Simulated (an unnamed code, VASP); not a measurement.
**Nb (free-standing square Nb monolayer, spacing 2.603 A): VASP beside the unnamed code**

Wanted: the spread between two codes on one cell, functional and k mesh.

Calculated with the unnamed code; plane waves, with VASP 6.6.1 beside it; single point at PBE.

**1. The starting structure**

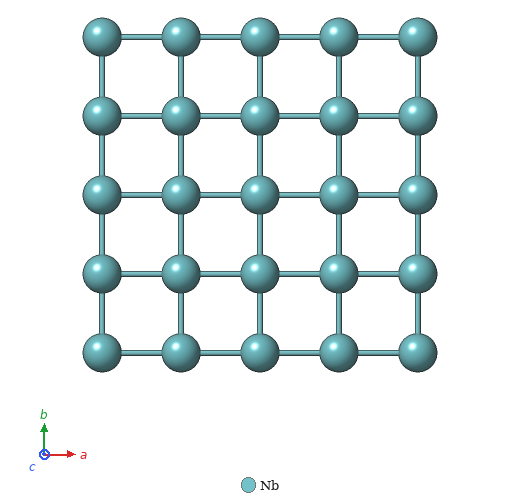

Start, viewed from above; niobium teal. 4×4×1 cells are drawn. Some periodic images of atoms are drawn too.

The cell holds 1 atom: 1 Nb. Cell: a = 2.603 Å, b = 2.603 Å, c = 14.000 Å, α = 90.0°, β = 90.0°, γ = 90.0°. Model lattice. Vacuum lies along c.

**2. The unnamed code: single point, PBE**

The unnamed code runs on its default PAW (the set named soft_2) files.

A single point gives forces, pressure and levels at one fixed geometry, so differences don't come from the geometry; what else differs is listed under the comparison.

The input, input.yaml:

```yaml
crystal:
  lattice:
    - [2.603, 0.0, 0.0]
    - [0.0, 2.603, 0.0]
    - [0.0, 0.0, 14.0]
  atoms:
    - { symbol: Nb, position: [0.0, 0.0, 0.5], spin: 1.0 }
hamiltonian:
  xc: pbe
  pseudopotentials: { kind: paw }
magnetization:
  spin_polarized: true
kpoints:
  mp_grid: { grid: [13, 13, 1] }
scf:
  occupations: { method: gaussian, width: 0.05 }
  n_extra_bands: 6
output:
  forces: true
  eigenvalues: true
```

Started as:

```console
dft run input.yaml --threads 2 --pin off --max-ram 4608MiB --backend cpu --events-out ev --progress --plain --runs-dir out
```

Numbers of over 12 decimals in the logs are rounded to 6 here.

Log:

```text
scf.n_extra_bands = 6 over 7 filled bands (N_el = 13.0): the run solves 13 bands
Engine: dft, aarch64-unknown-linux-gnu
Pseudopotentials: kind: paw
Pseudopotential: Nb, paw, valence charge 13, recommended cutoff 420 eV (normal), Nb.paw
Functional definition: PBE
  parameter kappa = 0.804
  parameter beta = 0.066725
  exchange = pbe_x(kappa = kappa, mu = beta*pi^2/3)
  correlation = pbe_c(beta = beta)
Crystal: 1 atoms, lattice volume = 94.859 Å³
Basis set: ecut = 420 eV, 1891 PW (Γ), exchange–correlation on 36×36×192 points (8 copies of the dense FFT grid, shifted against one another)
Bands: 13, of which v1, the nominal top of the filled ones, is band 7 counted from 1 (6 counted from 0)
Symmetry: 16 space group operations
Space group: P4/mmm (ITA 123), of the structure as read, at distance tolerance 4.6e-5 Å
Magnetic group: BNS 123.339 (UNI 999), of the structure as read, at distance tolerance 4.6e-5 Å
k-points: 28 of 169
Non-local potential: Nb, projectors of the file, l = 0: 3, l = 1: 2, l = 2: 2, l = 3: 1
PAW form: soft (Blöchl's): semilocal exchange-correlation on the pseudo side does not see the compensation charge
PAW one-centre angular grid: Nb, 590 points (default); XC on 64 Gauss nodes
Initial density: superposition of atomic densities (neutral atoms: chi_scale 0, normalization atom)
Starting moments: Σ|m| = 1 μB on 1 of 1 site
Initial wavefunctions: pseudopotential atomic-orbital guess
Functional: x = pbe(κ = 0.804, μ = 0.219515), c = pbe(β = 0.066725)
SCF iter   1: F=—  HF=-4550.318278 eV  |F-HF|=—  |Δ(HF+E_count)|=         —  Δρ=2.10e-2 (↑2.10e-2 ↓1.60e-2)  dr2=1.22e0  dr2_m=1.04e-1  M=0.305 μB ∫|m|=0.305 μB  β_m=0.30  ethr=3.10e-3  ⟨swp⟩=6.7  Hψ=4811  notcnv=0
Mixer restart at iter 1: flushing history
preconditioner: auto → none  [insulator: Δε(μ)=0.074 eV  Ē_g=6.905 eV  σ=0.050 eV  W_gap=0.53  n_scr=8 (ndim 8)  ℏωp=8.5 eV  f_vac=0.622  D(μ)=2.00/eV (n_scr^D=8)  ε∞_Penn≈2.5]
SCF iter   2: F=—  HF=-4549.975079 eV  |F-HF|=—  |Δ(HF+E_count)|=   3.43e-1  Δρ=1.30e-2 (↑1.30e-2 ↓9.83e-3)  dr2=3.53e-1  dr2_m=4.80e-2  M=0.316 μB ∫|m|=0.316 μB  β_m=0.48  ethr=3.10e-3  ⟨swp⟩=2.9  Hψ=1655  notcnv=0  defer=30
SCF iter   3: F=—  HF=-4549.855307 eV  |F-HF|=—  |Δ(HF+E_count)|=   1.20e-1  Δρ=4.62e-3 (↑4.33e-3 ↓4.62e-3)  dr2=7.76e-3  dr2_m=1.31e-2  M=0.189 μB ∫|m|=0.189 μB  β_m=0.70  ethr=2.72e-3  ⟨swp⟩=2.6  Hψ=1240  notcnv=0  defer=115
SCF iter   4: F=—  HF=-4549.855349 eV  |F-HF|=—  |Δ(HF+E_count)|=   4.13e-5  Δρ=1.18e-3 (↑1.18e-3 ↓8.33e-4)  dr2=1.19e-3  dr2_m=6.65e-4  M=0.175 μB ∫|m|=0.175 μB  β_m=0.74  ethr=5.97e-5  ⟨swp⟩=2.2  Hψ=1615  notcnv=0  defer=112
SCF iter   5: F=—  HF=-4549.855153 eV  |F-HF|=—  |Δ(HF+E_count)|=   1.96e-4  Δρ=4.68e-4 (↑4.68e-4 ↓2.05e-4)  dr2=2.70e-4  dr2_m=7.04e-5  M=0.169 μB ∫|m|=0.169 μB  β_m=0.64  ethr=9.19e-6  ⟨swp⟩=2.5  Hψ=1286  notcnv=0  defer=110
SCF iter   6: F=—  HF=-4549.855060 eV  |F-HF|=—  |Δ(HF+E_count)|=   9.25e-5  Δρ=7.82e-5 (↑7.82e-5 ↓3.12e-5)  dr2=6.16e-6  dr2_m=1.79e-6  M=0.169 μB ∫|m|=0.169 μB  β_m=0.82  ethr=2.07e-6  ⟨swp⟩=2.3  Hψ=991  notcnv=0  defer=110
SCF iter   7: F=—  HF=-4549.855025 eV  |F-HF|=—  |Δ(HF+E_count)|=   3.54e-5  Δρ=1.14e-5 (↑1.14e-5 ↓1.06e-5)  dr2=4.59e-8  dr2_m=9.64e-8  M=0.168 μB ∫|m|=0.168 μB  β_m=0.91  ethr=4.74e-8  ⟨swp⟩=2.3  Hψ=1083  notcnv=0  defer=110
SCF iter   8: F=—  HF=-4549.855025 eV  |F-HF|=—  |Δ(HF+E_count)|=   5.61e-7  Δρ=4.26e-6 (↑4.26e-6 ↓4.09e-6)  dr2=4.84e-9  dr2_m=1.36e-8  M=0.167 μB ∫|m|=0.167 μB  β_m=0.95  ethr=3.53e-10  ⟨swp⟩=3.0  Hψ=1231  notcnv=0  defer=110
SCF iter   9: F=—  HF=-4549.855026 eV  |F-HF|=—  |Δ(HF+E_count)|=   7.97e-8  Δρ=1.45e-6 (↑1.42e-6 ↓1.45e-6)  dr2=4.51e-10  dr2_m=1.71e-9  M=0.167 μB ∫|m|=0.167 μB  β_m=0.98  ethr=3.72e-11  ⟨swp⟩=3.1  Hψ=1213  notcnv=0  defer=110
SCF iter  10: F=—  HF=-4549.855026 eV  |F-HF|=—  |Δ(HF+E_count)|=   1.19e-8  Δρ=2.20e-7 (↑2.04e-7 ↓2.20e-7)  dr2=1.88e-11  dr2_m=2.98e-11  M=0.167 μB ∫|m|=0.167 μB  β_m=0.99  ethr=3.47e-12  ⟨swp⟩=3.0  Hψ=1251  notcnv=0  defer=110
SCF iter  11: F=-4549.855026 eV  HF=-4549.855026 eV  |F-HF|=7.28e-12  |Δ(HF+E_count)|=  1.69e-10  Δρ=2.69e-8 (↑2.69e-8 ↓1.82e-8)  dr2=3.66e-12  dr2_m=2.04e-13  M=0.167 μB ∫|m|=0.167 μB  ethr=1.00e-12  ⟨swp⟩=7.4  Hψ=3636  notcnv=0
SCF 1 converged in 11 iterations: F = -4549.855026 eV  dr2 = 3.66e-12
  greatest PAW one-centre occupation: 0.998 electrons in one spin orbital (limit 2), on the Nb atom at site 0 (counted from 0), in its partial waves of l = 0
SCF converged after 11 iterations
Magnetization: 0.1669 μB (6.5835 up, 6.4165 down)
Absolute magnetization: 0.1669 μB (∫|ρ↑−ρ↓|, with the PAW one-centre terms)
Spin contamination: 0.0005 ħ² per cell (⟨S²⟩ above its minimum at these occupations)
Per-site moments (μB) at R_I (Å): [(0.071874, 1.073738)]
Free energy (F): -4549.855026 eV
Harris-Foulkes:  -4549.855026 eV  (|F-HF|=7.28e-12)
Internal energy: -4549.853115 eV  (E = F + TS)
E sigma→0 (E₀):  -4549.854070 eV
Entropy (-TS):   -0.001911 eV (-1.911 meV/atom)
Fermi energy:    -0.137860 eV
--- Per-component energies (eV) ---
  E_band       = -302.425660
  E_kinetic    = 393.637752
  E_local      = -4756.500447  (includes V_loc(G=0)·N_el)
  E_nonlocal   = 122.850407
  E_hartree    = 2128.129450
  E_xc         = -173.358237
  E_vxc        = -210.010190  (∫ρ·V_xc dr)
  E_paw        = -3074.230343  (= ΣΔE_a)
  E_vpaw       = -108.661959  (= ΣTr[D̂ρ^β])
  E_aug_tail   = 0.000007  (compensation charges beyond the density's cutoff)
  E_ewald      = 809.618297
  E_smearing   = -0.001911  (= −TS)
  E_closure    = 0.000000  (closes the sum)
  Σ components = -4549.855026   (vs F -4549.855026, Δ=0.00e0)
--- Forces (eV/Å), atoms counted from 1 ---
  atom   1  Nb     0.00000000     0.00000000     0.00000000
  max |Σ_I F_I| component: 2.17e-28 eV/Å
--- Band table (eV; the first three rows and the last of 56) ---
  k-point 0 ↑: bands = [... 3 lower, -29.9357, -4.2694, -3.0689, -1.3592, 0.3880, 3.5892, 3.5892, 3.9593, ... 2 higher]
  k-point 1 ↑: bands = [... 3 lower, -29.9251, -4.0565, -2.8642, -1.2566, 0.2922, 3.3489, 3.6233, 4.0854, ... 2 higher]
  k-point 2 ↑: bands = [... 3 lower, -29.8954, -3.5934, -2.1687, -0.9289, -0.0823, 3.1371, 3.7193, 4.4628, ... 2 higher]
  k-point 27 ↓: bands = [... 3 lower, -30.5569, -4.0584, -0.6816, -0.6181, 2.8290, 7.4138, 8.3322, 9.5251, ... 2 higher]
```

It took 3 s on 2 threads of Arm Neoverse V1, shared host; peak memory 0.34 GiB.

**3. VASP: single point, PBE**

The same cell, functional, mesh and smearing now go to VASP, with its own data sets and cutoff.

Lines of VASP's logs that name or quote its potential files are left out.

The input, INCAR:

```
SYSTEM = Nb
PREC = Normal
ENCUT = 350
EDIFF = 1E-07
NELM = 150
ISMEAR = 0
SIGMA = 0.05
LREAL = .FALSE.
ALGO = Normal
GGA = PE
NBANDS = 12
ISPIN = 2
MAGMOM = 1
LASPH = .TRUE.
LMAXMIX = 4
LORBIT = 11
LWAVE = .FALSE.
LCHARG = .TRUE.
KPAR = 4
AMIX = 0.2
BMIX = 1E-04
AMIX_MAG = 0.8
BMIX_MAG = 1E-04
```

The input, POSCAR:

```
Nb
1.0
    2.6030000000      0.0000000000      0.0000000000
    0.0000000000      2.6030000000      0.0000000000
    0.0000000000      0.0000000000     14.0000000000
Nb
1
Direct
    0.0000000000      0.0000000000      0.5000000000
```

The input, KPOINTS:

```
Automatic mesh
0
Gamma
13 13 1
0 0 0
```

PAW data sets: Nb_pv (PBE family, release 64).

Started as:

```console
mpirun -np 4 vasp_std
```

Log:

```text
[banner, memory and clock lines left out]
running    4 mpi-ranks, on    1 nodes
 distrk:  each k-point on    1 cores,    4 groups
 distr:  one band on    1 cores,    1 groups

 POSCAR found type information on POSCAR Nb
 POSCAR found :  1 types and       1 ions
 LDA part: xc-table for (Slater+PW92), standard interpolation
 POSCAR, INCAR and KPOINTS ok, starting setup
 FFT: planning ... GRIDC
 FFT: planning ... GRID_SOFT
 FFT: planning ... GRID
 WAVECAR not read
 entering main loop
       N       E                     dE             d eps       ncg     rms          rms(c)
DAV:   1     0.365291752531E+02    0.36529E+02   -0.52034E+03  1776   0.533E+02
DAV:   2    -0.552291357423E+01   -0.42052E+02   -0.38363E+02  1596   0.187E+02
DAV:   3    -0.791990355409E+01   -0.23970E+01   -0.22223E+01  1896   0.349E+01
DAV:   4    -0.802079004179E+01   -0.10089E+00   -0.10054E+00  1764   0.708E+00
DAV:   5    -0.802234665801E+01   -0.15566E-02   -0.15556E-02  1936   0.721E-01    0.135E+01
DAV:   6    -0.786387835097E+01    0.15847E+00   -0.13108E-01  1948   0.267E+00    0.989E+00
DAV:   7    -0.766521260855E+01    0.19867E+00   -0.68697E-01  1844   0.612E+00    0.217E+00
DAV:   8    -0.766823523472E+01   -0.30226E-02   -0.31321E-02  1996   0.170E+00    0.560E-01
DAV:   9    -0.766492645704E+01    0.33088E-02   -0.85110E-03  1916   0.463E-01    0.295E-01
DAV:  10    -0.766435864064E+01    0.56782E-03   -0.59700E-04  1656   0.223E-01    0.183E-01
DAV:  11    -0.766407010599E+01    0.28853E-03   -0.22259E-03  1752   0.446E-01    0.485E-02
DAV:  12    -0.766417540603E+01   -0.10530E-03   -0.51613E-05  1572   0.558E-02    0.456E-02
DAV:  13    -0.766438898904E+01   -0.21358E-03   -0.55753E-04  1604   0.117E-01    0.228E-02
DAV:  14    -0.766441129611E+01   -0.22307E-04   -0.19571E-04  1900   0.725E-02    0.148E-02
DAV:  15    -0.766443359350E+01   -0.22297E-04   -0.50901E-05  1472   0.475E-02    0.953E-03
DAV:  16    -0.766443334084E+01    0.25265E-06   -0.10084E-06  1680   0.897E-03    0.651E-03
DAV:  17    -0.766443611223E+01   -0.27714E-05   -0.37336E-06  1480   0.116E-02    0.127E-03
DAV:  18    -0.766443629046E+01   -0.17823E-06   -0.98642E-08  1600   0.239E-03    0.789E-04
DAV:  19    -0.766443631022E+01   -0.19757E-07   -0.54482E-08  1088   0.139E-03
   1 F= -.76644363E+01 E0= -.76634608E+01  d E =-.195112E-02  mag=     0.1560
```

From OUTCAR (step 3):

```text
ion  position               nearest neighbor table
   1  0.000  0.000  0.500-

  LATTYP: Found a simple tetragonal cell.
 ALAT       =     2.6030000000
 C/A-ratio  =     5.3784095275

 Subroutine GETGRP returns: Found 16 space group operations
 (whereof 16 operations were pure point group operations)

The static configuration has the point symmetry D_4h.

 Found     28 irreducible k-points:

   k-points           NKPTS =     28   k-points in BZ     NKDIM =     28   number of bands    NBANDS=     12

   dimension x,y,z NGX =    12 NGY =   12 NGZ =   64
   dimension x,y,z NGXF=    24 NGYF=   24 NGZF=  128

   ENCUT  =  350.0 eV  25.72 Ry    5.07 a.u.   3.97  3.97 21.36*2*pi/ulx,y,z

   NELECT =      11.0000    total number of electrons

 k-points in reciprocal lattice and weights: Automatic mesh
   0.00000000  0.00000000  0.00000000       0.006
   0.07692308  0.00000000  0.00000000       0.024
   0.15384615  0.00000000  0.00000000       0.024
   0.23076923  0.00000000  0.00000000       0.024
   0.30769231  0.00000000  0.00000000       0.024
   0.38461538  0.00000000  0.00000000       0.024
   0.46153846  0.00000000  0.00000000       0.024
   0.07692308  0.07692308  0.00000000       0.024
   0.15384615  0.07692308  0.00000000       0.047
[...]
0.46153846  0.38461538  0.00000000       0.047
   0.46153846  0.46153846  0.00000000       0.024

 average (electrostatic) potential at core
       1 -42.9601

 E-fermi :  -2.5760

 spin component 1
 k-point     1 :       0.0000    0.0000    0.0000
  band No.  band energies     occupation
    ...
      2     -32.4074      1.00000
      3     -32.4074      1.00000
      4      -6.7337      1.00000
      5      -5.5230      1.00000
      6      -3.8056      1.00000
      7      -2.0443      0.00000
      8       1.1313      0.00000
      9       1.1313      0.00000
     10       1.5375      0.00000
     11       2.4403      0.00000
    ...

 k-point     2 :       0.0769    0.0000    0.0000
  band No.  band energies     occupation
    ...
      2     -32.5336      1.00000
      3     -32.3968      1.00000
      4      -6.5196      1.00000
      5      -5.3155      1.00000
      6      -3.7020      1.00000
      7      -2.1403      0.00000
      8       0.9064      0.00000
      9       1.1654      0.00000
     10       1.6636      0.00000
     11       2.6959      0.00000
    ...

 k-point     3 :       0.1538    0.0000    0.0000
  band No.  band energies     occupation
    ...
      2     -32.8736      1.00000
      3     -32.3671      1.00000
      4      -6.0538      1.00000
      5      -4.6144      1.00000
      6      -3.3709      1.00000
      7      -2.5145      0.04098
      8       0.7107      0.00000
      9       1.2618      0.00000
     10       2.0408      0.00000
     11       2.3536      0.00000
    ...

 k-point     4 :       0.2308    0.0000    0.0000
  band No.  band energies     occupation
    ...
      3     -32.3250      1.00000
      4      -5.5696      1.00000
      5      -3.5710      1.00000
      6      -3.1775      1.00000
      7      -2.6630      0.99308
      8       0.9504      0.00000
      9       1.4011      0.00000
     10       1.4795      0.00000
     11       2.6661      0.00000
     12       3.9517      0.00000

 k-point     5 :       0.3077    0.0000    0.0000
  band No.  band energies     occupation
    ...
      2     -33.4401      1.00000
      3     -32.2799      1.00000
      4      -5.1109      1.00000
      5      -3.9023      1.00000
      6      -2.7256      0.99999
      7      -1.4140      0.00000
      8       0.6697      0.00000
      9       1.5539      0.00000
     10       1.5896      0.00000
     11       3.5336      0.00000
    ...

 k-point     6 :       0.3846    0.0000    0.0000
  band No.  band energies     occupation
      1     -34.1579      1.00000
      2     -33.3894      1.00000
      3     -32.2423      1.00000
      4      -4.7269      1.00000
      5      -4.4777      1.00000
      6      -1.9986      0.00000
      7      -0.3162      0.00000
      8       0.0653      0.00000
      9       1.6847      0.00000
     10       2.4835      0.00000
    ...

  Total       -0.4359394     -0.4359394     -0.0182905      0.0000000     -0.0000000      0.0000000
  in kB       -7.3630935     -7.3630935     -0.3089300      0.0000000     -0.0000000      0.0000000
  external PRESSURE =      -5.0117056 kB  Pullay stress =       0.0000000 kB

  energy-cutoff  :      350.00
  volume of cell :       94.86
      direct lattice vectors                 reciprocal lattice vectors
     2.603000000  0.000000000  0.000000000     0.384172109  0.000000000  0.000000000
     0.000000000  2.603000000  0.000000000     0.000000000  0.384172109  0.000000000
     0.000000000  0.000000000 14.000000000     0.000000000  0.000000000  0.071428571

 POSITION                                       TOTAL-FORCE (eV/Angst)
 -----------------------------------------------------------------------------------
      0.00000      0.00000      7.00000         0.000000      0.000000      0.000000
 -----------------------------------------------------------------------------------
    total drift:                                0.000000     -0.000000      0.000000

  FREE ENERGIE OF THE ION-ELECTRON SYSTEM (eV)
  ---------------------------------------------------
  free  energy   TOTEN  =        -7.6644363102 eV

  energy  without entropy=       -7.6624851906  energy(sigma->0) =       -7.66346075

 total charge
# of ion       s       p       d       tot
------------------------------------------
    1        0.409   6.152   3.243   9.803

 magnetization (x)
# of ion       s       p       d       tot
------------------------------------------
    1        0.006   0.011   0.080   0.097

[... 6 further parts left out ...]
```

**4. Differences**

Known differences besides the PAW data sets themselves: the data sets hold 13 valence electrons in the unnamed code (default PAW (the set named soft_2) files) and 11 in VASP; the cutoff is 420 eV in the unnamed code and 350 eV in VASP (PREC = Normal); site moments are counted in spheres of each program's own size. Total energies have different zeros and are not compared.

Both answers:

```tsv
quantity	unnamed code	VASP	difference
total moment (μB)	0.17	0.16	+0.01
moment on Nb1 (μB)	0.07	0.10	-0.03
```

**5. Outcome**

```json
{
 "difference in moment on Nb1 (single point, PBE)": "-0.025 μB"
}
```

The difference in moment on Nb1 is -0.025 μB (single point, PBE). How closely two codes agree says nothing of how well the functional describes the real material.

[Lines on the potential files, build, host, timing and source positions are cut from VASP's logs without a mark.]

[Logs are printed without paths, hosts, clocks, repeated set-up lines and the standing remarks that a program may print on its own settings, such as how far it seeks lower states.]

[Hosts, paths, dates, database ids (printed as entryN), source tags and the programs' standing remarks are cut or masked in the printed files.]
